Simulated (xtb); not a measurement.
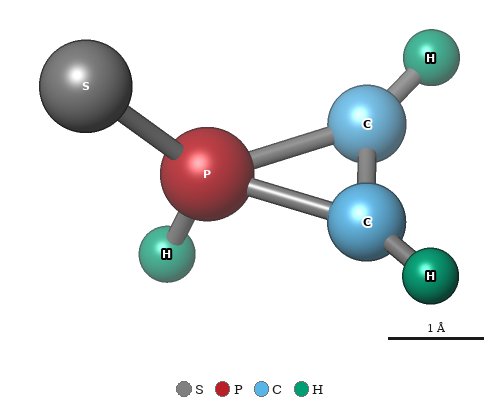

*The input geometry (ball-and-stick view, seen at a tilt).*

Bond lengths as drawn: C–C 1.33 Å, C–H 1.07 Å, C–P 1.81 Å, H–P 1.39 Å and P–S 1.93 Å.

# Run report: C2H3PS, geometry relaxation (part 1 of 3)

System: C2H3PS, SMILES S=[PH]1C=C1.
Method: GFN1-xTB (xtb 6.7.1).

The geometry comes from this level: GFN2-xTB.

### Log
```
* xtb version 6.7.1
   ID    Z sym.   atoms
    1   16 S      1
    2   15 P      2
    3    6 C      3, 4
    4    1 H      5-7

           -------------------------------------------------
          |                Calculation Setup                |
           -------------------------------------------------

          program call               : xtb input.xyz --gfn 1 -c 0 --ohess vtight
          coordinate file            : input.xyz
          omp threads                :                     1

           -------------------------------------------------
          |                 G F N 1 - x T B                 |
           -------------------------------------------------

      * Hamiltonian:
        H0-scaling (s, p, d)           1.850000    2.250000    2.000000
        zeta-weighting                 0.000000
      * Dispersion:
        s8                             2.400000
        a1                             0.630000
        a2                             5.000000
        s9                             0.000000
      * Repulsion:
        kExp                           1.500000
        rExp                           1.000000
      * Coulomb:
        alpha                          2.000000
        third order                    atomic
        anisotropic                    false
      * Halogen bond correction:
        rad-scale                      1.300000
        damping                        0.440000

          ...................................................
          :                      SETUP                      :
          :.................................................:
          :  # basis functions                  34          :
          :  # atomic orbitals                  32          :
          :  # shells                           16          :
          :  # electrons                        22          :
          :  # halogen bonds                     0          :
          :  max. iterations                   250          :
          :  Hamiltonian                  GFN1-xTB          :
          :  restarted?                      false          :
          :  GBSA solvation                  false          :
          :  PC potential                    false          :
          :  electronic temp.          300.0000000     K    :
          :  accuracy                    1.0000000          :
          :  -> integral cutoff          0.2500000E+02      :
          :  -> integral neglect         0.1000000E-07      :
          :  -> SCF convergence          0.1000000E-05 Eh   :
          :  -> wf. convergence          0.2000000E-04 e    :
          :  Broyden damping             0.4000000          :
          :  net charge                          0          :
          :  unpaired electrons                  0          :
          ...................................................

 iter      E             dE          RMSdq      gap      omega  full diag
   1    -12.2084469 -0.122084E+02  0.777E+00    3.75       0.0  T
   2    -12.1657016  0.427453E-01  0.537E+00    3.25       1.0  T
   3    -11.3907641  0.774938E+00  0.722E+00    3.08       1.0  T
   4    -12.2169261 -0.826162E+00  0.113E+00    3.68       1.0  T
   5    -12.2327818 -0.158557E-01  0.489E-01    3.39       1.0  T
   6    -12.2369077 -0.412586E-02  0.125E-01    3.39       1.0  T
   7    -12.2369868 -0.791324E-04  0.465E-02    3.39       1.0  T
   8    -12.2370248 -0.379884E-04  0.921E-03    3.38       4.1  T
   9    -12.2370257 -0.843634E-06  0.508E-03    3.38       7.4  T
  10    -12.2370260 -0.355704E-06  0.423E-04    3.38      89.2  T
  11    -12.2370260 -0.461828E-09  0.248E-04    3.38     152.4  T
  12    -12.2370260 -0.101137E-08  0.242E-05    3.38    1560.5  T
  13    -12.2370260 -0.654587E-11  0.289E-07    3.38  100000.0  T

   *** convergence criteria satisfied after 13 iterations ***

         #    Occupation            Energy/Eh            Energy/eV
      -------------------------------------------------------------
         1        2.0000           -0.8405476             -22.8725
       ...           ...                  ...                  ...
         5        2.0000           -0.5579636             -15.1830
         6        2.0000           -0.5266344             -14.3305
         7        2.0000           -0.4868916             -13.2490
         8        2.0000           -0.4591509             -12.4941
         9        2.0000           -0.4505082             -12.2590
        10        2.0000           -0.4092012             -11.1349
        11        2.0000           -0.3969430             -10.8014 (HOMO)
        12                         -0.2726456              -7.4191 (LUMO)
        13                         -0.2145508              -5.8382
        14                         -0.2094623              -5.6998
        15                         -0.1197507              -3.2586
        16                         -0.1112200              -3.0265
       ...                                ...                  ...
        32                          1.4158836              38.5282
      -------------------------------------------------------------
                  HL-Gap            0.1242974 Eh            3.3823 eV
             Fermi-level           -0.3347943 Eh           -9.1102 eV

 SCC (total)                   0 d,  0 h,  0 min,  0.009 sec
 SCC setup                      ...        0 min,  0.000 sec (  0.794%)
 Dispersion                     ...        0 min,  0.000 sec (  0.330%)
 classical contributions        ...        0 min,  0.000 sec (  0.170%)
 integral evaluation            ...        0 min,  0.002 sec ( 23.357%)
 iterations                     ...        0 min,  0.003 sec ( 33.624%)
 molecular gradient             ...        0 min,  0.004 sec ( 40.293%)
 printout                       ...        0 min,  0.000 sec (  1.319%)

         :::::::::::::::::::::::::::::::::::::::::::::::::::::
         ::                     SUMMARY                     ::
         :::::::::::::::::::::::::::::::::::::::::::::::::::::
         :: total energy             -12.097815292298 Eh    ::
         :: gradient norm              0.026565380367 Eh/a0 ::
         :: HOMO-LUMO gap              3.382303573275 eV    ::
         ::.................................................::
         :: SCC energy               -12.237026022977 Eh    ::
         :: -> electrostatic           0.006836501483 Eh    ::
         :: repulsion energy           0.141948687755 Eh    ::
         :: dispersion energy         -0.002737957076 Eh    ::
         :: halogen bond corr.         0.000000000000 Eh    ::
         :: add. restraining           0.000000000000 Eh    ::
         :: total charge               0.000000000000 e     ::
         :::::::::::::::::::::::::::::::::::::::::::::::::::::

      -----------------------------------------------------------
     |                   =====================                   |
     |                        A N C O P T                        |
     |                   =====================                   |
     |               Approximate Normal Coordinate               |
     |                Rational Function Optimizer                |
      -----------------------------------------------------------
      -----------------------------------------------------------
     |                   =====================                   |
     |                        A N C O P T                        |
     |                   =====================                   |
     |               Approximate Normal Coordinate               |
     |                Rational Function Optimizer                |
      -----------------------------------------------------------

          ...................................................
          :                      SETUP                      :
          :.................................................:
          :   optimization level         verytight          :
          :   max. optcycles                   200          :
          :   ANC micro-cycles                  20          :
          :   degrees of freedom                15          :
          :.................................................:
          :   RF solver                   davidson          :
          :   write xtbopt.log                true          :
          :   linear?                        false          :
          :   energy convergence         0.1000000E-06 Eh   :
          :   grad. convergence          0.2000000E-03 Eh/α :
          :   maxmium RF displ.          1.0000000          :
          :   Hlow (freq-cutoff)         0.1000000E-01      :
          :   Hmax (freq-cutoff)         5.0000000          :
          :   S6 in model hess.         20.0000000          :
          ...................................................

generating ANC from exact Hessian ...
Using Lindh-Hessian (1995)
 Shifting diagonal of input Hessian by    2.2343656585518549E-003
 Lowest  eigenvalues of input Hessian
    0.000000    0.000000    0.000000    0.000000    0.000000    0.000000
    0.010000    0.016668    0.018671    0.038686    0.073330    0.109051
    0.195276    0.244427    0.259923    0.521135    0.535022    0.781854
 Highest eigenvalues
    0.521135    0.535022    0.781854    1.153860    1.348370    2.025935

........................................................................
.............................. CYCLE    1 ..............................
........................................................................

 iter      E             dE          RMSdq      gap      omega  full diag
   1    -12.2370260 -0.122370E+02  0.294E-07    3.38       0.0  T
   2    -12.2370260  0.106581E-13  0.402E-07    3.38   93956.1  T
   3    -12.2370260  0.355271E-14  0.992E-08    3.38  100000.0  T
     SCC iter.                  ...        0 min,  0.001 sec
     gradient                   ...        0 min,  0.003 sec
 * total energy  :   -12.0978153 Eh     change       -0.1065814E-13 Eh
   gradient norm :     0.0265654 Eh/α   predicted     0.0000000E+00 (-100.00%)
   displ. norm   :     0.0928973 α      lambda       -0.1821669E-02
   maximum displ.:     0.0615155 α      in ANC's #9, #3, #10, ...

........................................................................
.............................. CYCLE    2 ..............................
........................................................................

 iter      E             dE          RMSdq      gap      omega  full diag
   1    -12.2432283 -0.122432E+02  0.164E-01    3.36       0.0  T
   2    -12.2433292 -0.100978E-03  0.989E-02    3.45       1.0  T
   3    -12.2433373 -0.804502E-05  0.618E-02    3.42       1.0  T
   4    -12.2433003  0.369450E-04  0.686E-02    3.42       1.0  T
   5    -12.2433826 -0.822947E-04  0.330E-03    3.42      11.4  T
   6    -12.2433827 -0.891312E-07  0.260E-04    3.42     145.6  T
   7    -12.2433827 -0.287962E-09  0.139E-04    3.42     272.7  T
   8    -12.2433827 -0.147246E-09  0.376E-05    3.42    1006.5  T
     SCC iter.                  ...        0 min,  0.002 sec
     gradient                   ...        0 min,  0.004 sec
 * total energy  :   -12.0985056 Eh     change       -0.6903132E-03 Eh
   gradient norm :     0.0176319 Eh/α   predicted    -0.9186938E-03 (  33.08%)
   displ. norm   :     0.0358266 α      lambda       -0.3309908E-03
   maximum displ.:     0.0200238 α      in ANC's #6, #5, #3, ...

........................................................................
.............................. CYCLE    3 ..............................
........................................................................

 iter      E             dE          RMSdq      gap      omega  full diag
   1    -12.2412970 -0.122413E+02  0.372E-02    3.42       0.0  T
   2    -12.2412882  0.880611E-05  0.400E-02    3.40       1.0  T
   3    -12.2413094 -0.212534E-04  0.151E-02    3.40       2.5  T
   4    -12.2413120 -0.260868E-05  0.979E-03    3.41       3.9  T
   5    -12.2413129 -0.882205E-06  0.793E-04    3.40      47.7  T
   6    -12.2413129 -0.622043E-08  0.289E-05    3.40    1308.9  T
   7    -12.2413129 -0.427391E-11  0.803E-06    3.40    4704.5  T
     SCC iter.                  ...        0 min,  0.001 sec
     gradient                   ...        0 min,  0.004 sec
 * total energy  :   -12.0987092 Eh     change       -0.2035992E-03 Eh
   gradient norm :     0.0050550 Eh/α   predicted    -0.1657078E-03 ( -18.61%)
   displ. norm   :     0.0302717 α      lambda       -0.9124677E-04
   maximum displ.:     0.0250365 α      in ANC's #6, #4, #13, ...

........................................................................
.............................. CYCLE    4 ..............................
........................................................................
```

Time and hardware: the xtb run behind this (7 atoms in its input) needed 0.42 s of wall time on one thread of Intel Xeon Platinum 8259CL (Skylake/Cascade Lake). Launch command: `xtb input.xyz --gfn 1 -c 0 --ohess vtight | tee out.txt`. The host was shared with other jobs, which can slow a run.
